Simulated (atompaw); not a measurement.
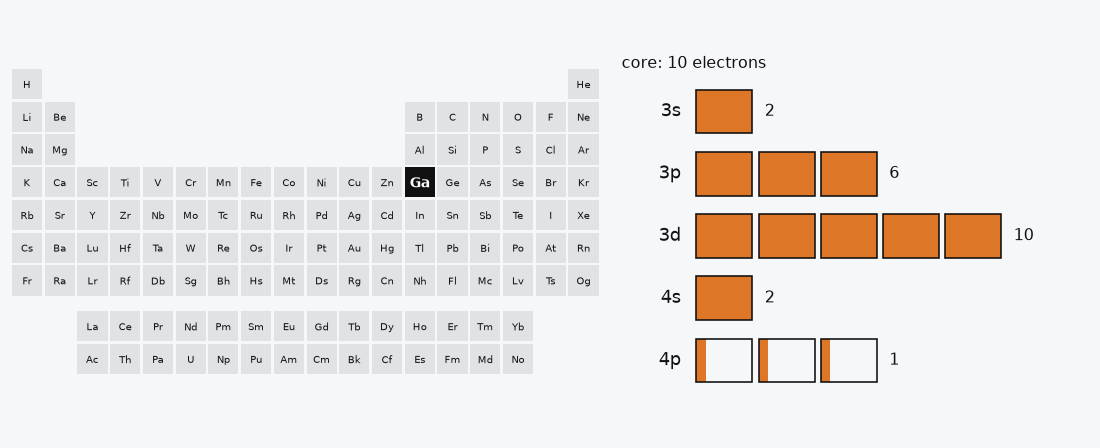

Figure 1. Left, the place of gallium in the periodic table; right, the valence shells of the reference configuration: a box for each of the 2l + 1 orbitals, shaded by the share of the shell that is filled, with the electron count at the right.

# Ga: pseudopotential generation

System: gallium (Ga, Z = 31), core [Ne], reference valence 3s2 3p6 3d10 4s2 4p1, valence charge 21.
Method: PAW (atompaw) potential, PBE, scalar-relativistic, made with atompaw 4.2.0.5.

Key numbers:

- outcome: generated
- cutoffs needed: 140 Ry and 230 Ry (the cutoffs, on a coarse ladder, from which the occupation-weighted sum of valence levels, in a spherical-Bessel basis at the reference potential, stays within 10 and 1 mRy of its value at 400 Ry); ghost states and empty shells don't enter this sum
- ghost test: no ghost state below the valence levels in the s, p, d, f channels (spherical-Bessel basis up to 400 Ry, 20 bohr box)
- lowest eigenvalue of the overlap operator S in a Bessel basis (separate test): 0.56 (p channel)
- overlap eigenvalues printed by atompaw (projector basis): 0.954, 1.09, 2.56, 190, 2.17e+03, 3.38e+04
- share of each valence orbital outside the PAW sphere: 3s 4 %, 4s 95 %, 3p 6 %, 4p 98 %, 3d 18 %
- range over which the phases arctan(r u′/u) at the test radius agree within 0.05 rad (a looser test near the poles than one of phase shifts): s: over the whole range computed; p: up to about 4.7 Ry; d: over the whole range computed
- valence energy, all-electron and PAW: −618.1330 and −618.1331 Ry
- hardware: 1 CPU thread, shared host
- wall time: 5.5 s

Input:
```
Ga 31
GGA-PBE scalarrelativistic loggrid 1500 logderivrange -13 5 451
4 4 3 0 0 0
4 1 1
0 0 0
c
c
v
v
c
v
v
v
2
1.15 1.05 0.48 0.90
n
n
y
3.2
n
custom polynom vanderbiltortho besselshape
3 -0.5 troulliermartins
1.15
1.15
0.90
1.15
1.15
1.15
```

The lines that ask for output files, and the closing END, are left off the end of the input.

Run as:
```bash
atompaw < Ga.input > Ga.log
```

Output:
```
 Completed calculations for Ga (AE)

 Exchange-correlation type: GGA, Perdew-Burke-Ernzerhof

 Radial integration grid is logarithmic
 r0 =   2.7104631E-04 h =   8.4024356E-03   n =      1500 rmax =   8.0000000E+01

 Scalar relativistic calculation

 AEatom converged in  44 iterations
   nz     =  31.00
   delta  =       1.467274956419E-15

 All Electron Orbital energies:
  n  l      occupancy      energy
  1  0      2.0000000E+00 -7.5188853E+02
  2  0      2.0000000E+00 -9.2779179E+01
  3  0      2.0000000E+00 -1.0887057E+01
  4  0      2.0000000E+00 -6.5771896E-01
  2  1      6.0000000E+00 -8.0762989E+01
  3  1      6.0000000E+00 -7.2660233E+00
  4  1      1.0000000E+00 -1.8956760E-01
  3  2      1.0000000E+01 -1.4078300E+00

 Total energy
   Total                    :    -3887.87566036111320

 ---
 Completed calculations for Ga (SC)

 Exchange-correlation type: GGA, Perdew-Burke-Ernzerhof

 Radial integration grid is logarithmic
 r0 =   2.7104631E-04 h =   8.4024356E-03   n =      1500 rmax =   8.0000000E+01

 Scalar relativistic calculation

 SCatom converged in   5 iterations
   nz     =  31.00
   delta  =       5.956411260384E-17

 Valence Electron Orbital energies:
  n  l      occupancy      energy
   3  0      2.0000000E+00 -1.0887057E+01
   4  0      2.0000000E+00 -6.5771896E-01
   3  1      6.0000000E+00 -7.2660233E+00
   4  1      1.0000000E+00 -1.8956760E-01
   3  2      1.0000000E+01 -1.4078300E+00

 Total energy
   Total                    :    -3887.87566035846794
   Valence                  :     -618.13300775002972

 PAW parameters:
       lmax =            2
         rc =    1.1583175112269248
        irc =          996
   rc_shape =    1.0560326260065276
    rc_vloc =   0.48325466206468543
    rc_core =   0.90017001903336802
   Vloc: Norm-conserving Troullier-Martins with l= 3;e=  -5.0000E-01
   Projector type: polynomial pseudization + Vanderbilt ortho.
   Bessel compensation charge shape zeroed at   1.0560E+00

 Number of basis functions     6
 No.   n  nodes  l      Energy         Cp coeff         Occ
  1    3    2    0   -0.1088706E+02  0.1623193E+01  0.2000000E+01
  2    4    3    0   -0.6577190E+00  0.2157677E+02  0.2000000E+01
  3    3    1    1   -0.7266023E+01  0.3292000E+00  0.6000000E+01
  4    4    2    1   -0.1895676E+00  0.3606483E+02  0.1000000E+01
  5    3    0    2   -0.1407830E+01 -0.1285765E+01  0.1000000E+02
  6  999    1    2    0.3200000E+01 -0.1302555E+01  0.0000000E+00

 Eigenvalues of overlap operator (in the basis of projectors):
    1        9.54483059E-01
    2        1.09417131E+00
    3        2.55607083E+00
    4        1.89803651E+02
    5        2.16773663E+03
    6        3.38452454E+04

 Orbital leakage outside PAW augmentation regions
   orb  is_core?  %out_of_sphere
   1 0    T          -0.00
   2 0    T           0.00
   3 0    F           3.69
   4 0    F          94.53
   2 1    T           0.00
   3 1    F           5.99
   4 1    F          98.06
   3 2    F          17.85

 Summary of PAW energies
   Total valence energy     :   -618.13309723749705
   Smooth energy            :    124.14530432339042
   One center               :   -742.27840156088746
   Smooth kinetic           :    146.46195477217830
   Vloc energy              :    -92.72120678087221
   Smooth exch-corr         :    -28.93595362464639
   One-center xc            :   -121.99968786446239
```

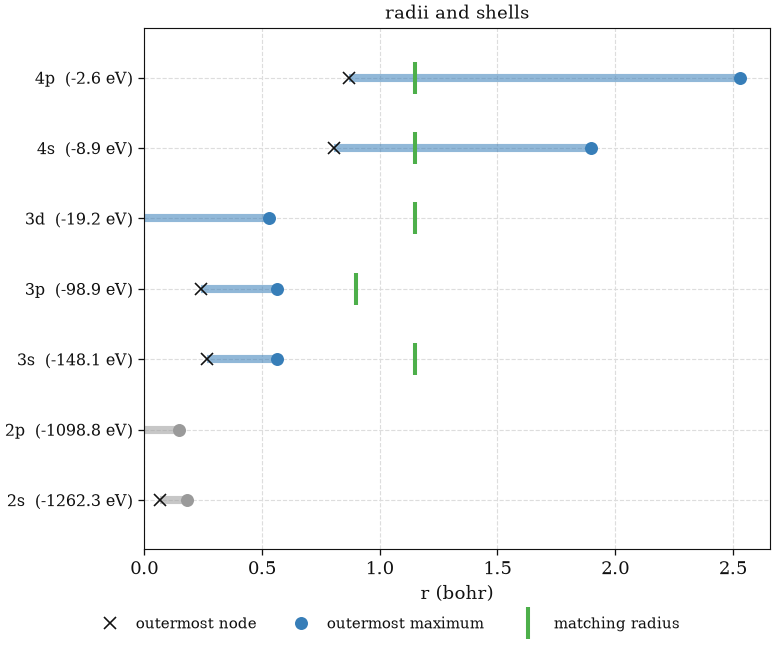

Figure 2. Outer shells of the all-electron reference atom: each bar runs from the outermost node (or the nucleus) to the outermost maximum of u(r); the tick is the radius chosen for the pseudo-wave. Shells without a tick have no pseudo-wave of their own. Levels, nodes and maxima are from ld1.x, scalar-relativistic.

- Radii against the shells: 3s: 1.15 bohr, outside the maximum; 3p: 0.90 bohr, outside the maximum; 3d: 1.15 bohr, outside the maximum; 4s: 1.15 bohr, between node and maximum; 4p: 1.15 bohr, between node and maximum.

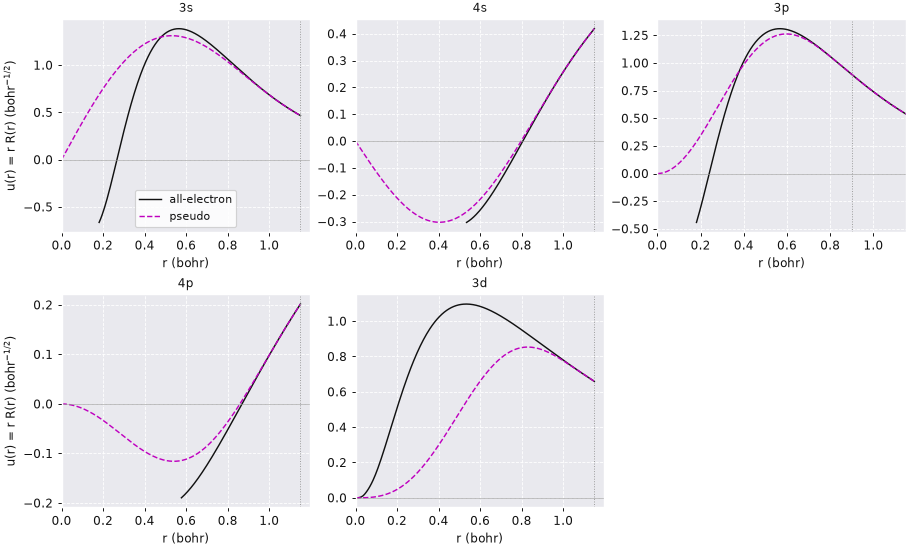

Figure 3. All-electron valence functions (solid) with their pseudo partners (dashed). Dotted lines mark the matching radii. The innermost oscillations of some all-electron curves aren't drawn. Pseudo-waves: 3s has no node; 4s has a node at about 0.8 bohr; 3p has no node; 4p has a node at about 0.9 bohr; 3d has no node. A node in 4s and 4p is allowed, since a lower shell of the same l is also in the valence.

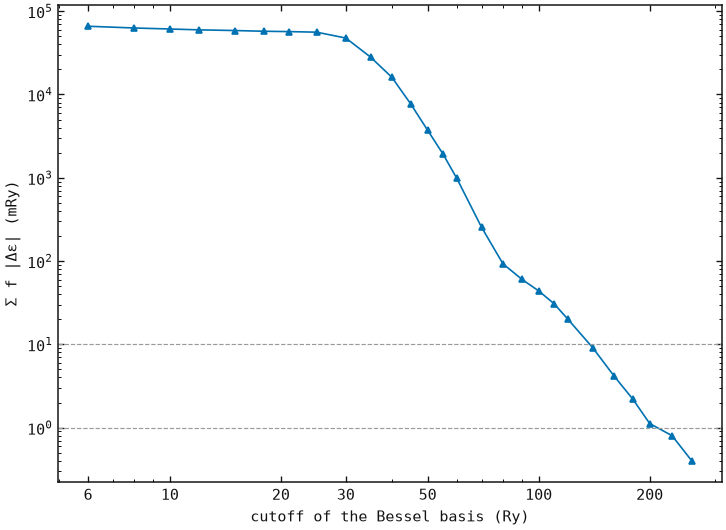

Figure 4. The pseudo-atom Hamiltonian at the reference potential is diagonalised in spherical Bessel functions (20 bohr box) up to the cutoff. Curve: occupation-weighted sum of the valence levels' distances from their values at 400 Ry.

- Cutoffs for 10 and 1 mRy in the occupation-weighted sum of levels: 140 Ry and 230 Ry, on the ladder of cutoffs that was run.
- Error at 80 Ry: about 93 mRy.
